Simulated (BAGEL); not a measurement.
# HF/6-31G(d) (density fitting with cc-pvqz-jkfit, spherical functions) run of C2H7NSi (SMILES C=C[SiH2]N)

What is the energy change on altering one bond length of C2H7NSi at HF/6-31G* (density fitting with cc-pvqz-jkfit, spherical functions)? 

The results are computed with BAGEL 1.2.2.

1 further run of the same task is left out (set aside as unsound or not needed).

**1. The molecule**

The species is C2H7NSi (11 atoms), meant as a singlet with charge 0. As SMILES, `C=C[SiH2]N`. The coordinates come from a PBE0-D4/def2-TZVP relaxation. This is one conformer, not always the lowest.

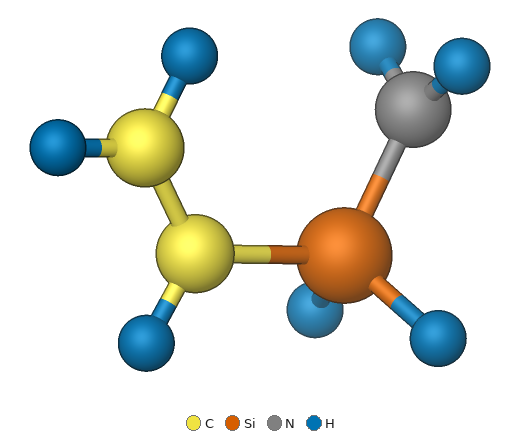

The structure, seen from a chosen angle (carbon yellow, silicon orange, nitrogen grey, hydrogen blue).

**2. The energy at HF/6-31G(d) (density fitting with cc-pvqz-jkfit, spherical functions)**

The input, job.json:

```json
{ "bagel": [

{
  "title": "molecule",
  "basis": "6-31gs.json",
  "df_basis": "cc-pvqz-jkfit",
  "angstrom": true,
  "geometry": [
    { "atom": "C", "xyz": [   -0.676100,    1.337000,   -0.945000 ] },
    { "atom": "C", "xyz": [    0.089300,    1.208600,    0.135100 ] },
    { "atom": "Si", "xyz": [    0.596500,   -0.444500,    0.832600 ] },
    { "atom": "N", "xyz": [    0.002900,   -1.803700,   -0.028600 ] },
    { "atom": "H", "xyz": [   -0.967100,    2.304600,   -1.344700 ] },
    { "atom": "H", "xyz": [   -1.046800,    0.465600,   -1.479100 ] },
    { "atom": "H", "xyz": [    0.433000,    2.116700,    0.631600 ] },
    { "atom": "H", "xyz": [    0.099500,   -0.536600,    2.232600 ] },
    { "atom": "H", "xyz": [    2.083200,   -0.516700,    0.836000 ] },
    { "atom": "H", "xyz": [    0.404900,   -2.086000,   -0.906300 ] },
    { "atom": "H", "xyz": [   -0.953800,   -2.102100,    0.056300 ] }
  ]
},
{
  "title": "hf"
},
{
  "title": "print",
  "file": "orbitals.molden",
  "orbitals": true
}

]}
```

The basis set 6-31G* is read from a file made from the Basis Set Exchange's data (not shown).

Launch:

```bash
BAGEL_NUM_THREADS=1 BAGEL job.json > job.out
```

Standard output:

```text
* using 1 threads per process

  ===============================================================
  ===============================================================

  *** Geometry ***

  { "atom" : "C", "xyz" : [     -1.277644,      2.526564,     -1.785791 ] },
  { "atom" : "C", "xyz" : [      0.168753,      2.283923,      0.255302 ] },
  { "atom" : "Si", "xyz" : [      1.127222,     -0.839983,      1.573386 ] },
  { "atom" : "N", "xyz" : [      0.005480,     -3.408499,     -0.054046 ] },
  { "atom" : "H", "xyz" : [     -1.827554,      4.355063,     -2.541115 ] },
  { "atom" : "H", "xyz" : [     -1.978165,      0.879856,     -2.795094 ] },
  { "atom" : "H", "xyz" : [      0.818251,      3.999983,      1.193551 ] },
  { "atom" : "H", "xyz" : [      0.188028,     -1.014027,      4.219003 ] },
  { "atom" : "H", "xyz" : [      3.936677,     -0.976421,      1.579811 ] },
  { "atom" : "H", "xyz" : [      0.765150,     -3.941969,     -1.712659 ] },
  { "atom" : "H", "xyz" : [     -1.802421,     -3.972393,      0.106392 ] },

  Number of auxiliary basis functions:      823

  Since a DF basis is specified, we compute 2- and 3-index integrals:
    o Being stored without compression. Storage requirement is 0.036 GB

  Number of basis functions:       74
  Number of electrons      :       40

    * METHOD: MOLECULE                             0.54

  *** RHF ***

  === Nuclear Repulsion ===
   159.2932278697

      * DIIS with orbital gradients will be used.

  === RHF iteration (6-31gs.json) ===
      0       -422.98488143          0.02081719           0.09
      1       -423.12748797          0.01016062           0.08
      2       -423.16932038          0.00179657           0.08
      3       -423.17088410          0.00040938           0.10
      4       -423.17095534          0.00005694           0.08
      5       -423.17095808          0.00002163           0.08
      6       -423.17095829          0.00000835           0.08
      7       -423.17095835          0.00000199           0.08
      8       -423.17095835          0.00000050           0.08
      9       -423.17095835          0.00000018           0.08
     10       -423.17095835          0.00000007           0.08
     11       -423.17095835          0.00000002           0.08
     12       -423.17095835          0.00000001           0.08
    * SCF iteration converged.

    * Permanent dipole moment:
           (    0.373907,    -0.000056,     0.529059) a.u.

    * METHOD: HF                                   1.23

    * METHOD: PRINT                                0.01

  ===============================================================
```

Wall time 2 s (1 thread of Intel Xeon 6975P-C (Granite Rapids), shared host); peak memory 0.15 GiB.

**3. The distorted shape at the same level**

The input, input.json:

```json
{ "bagel": [

{
  "title": "molecule",
  "basis": "6-31gs.json",
  "df_basis": "cc-pvqz-jkfit",
  "angstrom": "true",
  "geometry": [
    { "atom": "C", "xyz": [   -0.389062,    1.426529,   -0.970473 ] },
    { "atom": "C", "xyz": [    0.376338,    1.298129,    0.109627 ] },
    { "atom": "Si", "xyz": [    0.883538,   -0.354971,    0.807127 ] },
    { "atom": "N", "xyz": [    0.289938,   -1.714171,   -0.054073 ] },
    { "atom": "H", "xyz": [   -0.680062,    2.394129,   -1.370173 ] },
    { "atom": "H", "xyz": [   -0.759762,    0.555129,   -1.504573 ] },
    { "atom": "H", "xyz": [    0.720038,    2.206229,    0.606127 ] },
    { "atom": "H", "xyz": [    0.386538,   -0.447071,    2.207127 ] },
    { "atom": "H", "xyz": [    2.370238,   -0.427171,    0.810527 ] },
    { "atom": "H", "xyz": [    0.691938,   -1.996471,   -0.931773 ] },
    { "atom": "H", "xyz": [   -0.953800,   -2.102100,    0.056300 ] }
  ]
},
{
  "title": "hf"
},
{
  "title": "print",
  "file": "orbitals.molden",
  "orbitals": "true"
}

]}
```

The basis set 6-31G* is read from a file made from the Basis Set Exchange's data (not shown).

Launch:

```bash
BAGEL_NUM_THREADS=1 BAGEL input.json > input.out
```

Standard output:

```text
* using 1 threads per process

  ===============================================================
  ===============================================================

  *** Geometry ***

  { "atom" : "C", "xyz" : [     -0.735221,      2.695749,     -1.833928 ] },
  { "atom" : "C", "xyz" : [      0.711176,      2.453108,      0.207165 ] },
  { "atom" : "Si", "xyz" : [      1.669645,     -0.670798,      1.525249 ] },
  { "atom" : "N", "xyz" : [      0.547903,     -3.239314,     -0.102183 ] },
  { "atom" : "H", "xyz" : [     -1.285131,      4.524248,     -2.589252 ] },
  { "atom" : "H", "xyz" : [     -1.435742,      1.049042,     -2.843231 ] },
  { "atom" : "H", "xyz" : [      1.360675,      4.169169,      1.145414 ] },
  { "atom" : "H", "xyz" : [      0.730451,     -0.844842,      4.170866 ] },
  { "atom" : "H", "xyz" : [      4.479101,     -0.807236,      1.531674 ] },
  { "atom" : "H", "xyz" : [      1.307573,     -3.772783,     -1.760796 ] },
  { "atom" : "H", "xyz" : [     -1.802421,     -3.972393,      0.106392 ] },

  Number of auxiliary basis functions:      823

  Since a DF basis is specified, we compute 2- and 3-index integrals:
    o Being stored without compression. Storage requirement is 0.036 GB

  Number of basis functions:       74
  Number of electrons      :       40

    * METHOD: MOLECULE                             0.61

  *** RHF ***

  === Nuclear Repulsion ===
   158.0065948778

      * DIIS with orbital gradients will be used.

  === RHF iteration (6-31gs.json) ===
      0       -422.92778945          0.02121731           0.08
      1       -423.06655085          0.01129139           0.08
      2       -423.11843123          0.00204005           0.11
      3       -423.12043861          0.00050360           0.08
      4       -423.12055898          0.00008575           0.08
      5       -423.12056700          0.00002739           0.08
      6       -423.12056762          0.00001312           0.08
      7       -423.12056776          0.00000345           0.08
      8       -423.12056777          0.00000085           0.08
      9       -423.12056777          0.00000031           0.08
     10       -423.12056777          0.00000010           0.08
     11       -423.12056777          0.00000003           0.08
     12       -423.12056777          0.00000001           0.08
     13       -423.12056777          0.00000001           0.08
    * SCF iteration converged.

    * Permanent dipole moment:
           (    0.407335,     0.009559,     0.527114) a.u.

    * METHOD: HF                                   1.35

    * METHOD: PRINT                                0.01

  ===============================================================
```

Run time: 2.2 s. Hardware: 1 thread of Intel Xeon 6975P-C (Granite Rapids), shared host; peak memory 0.15 GiB.

**4. Results**

Level: HF/6-31G* (density fitting with cc-pvqz-jkfit, spherical functions).

```
                                                          quantity          value
                                         first shape: total energy  -423.17096 Eh
                                        first shape: dipole moment         1.65 D
                                          first shape: HOMO energy      -10.02 eV
                                          first shape: LUMO energy        4.27 eV
                                        first shape: HOMO–LUMO gap       14.29 eV
                                     distorted shape: total energy  -423.12057 Eh
                                    distorted shape: dipole moment         1.69 D
                                      distorted shape: HOMO energy      -10.00 eV
                                      distorted shape: LUMO energy        3.88 eV
                                    distorted shape: HOMO–LUMO gap       13.88 eV
energy change with the N4–H11 bond stretched from 1.006 to 1.307 Å       1.371 eV
```

With the N4–H11 bond stretched from 1.006 to 1.307 Å the energy rises by 1.37 eV (132 kJ/mol). The first shape isn't relaxed at this level, so the change isn't measured from a minimum.
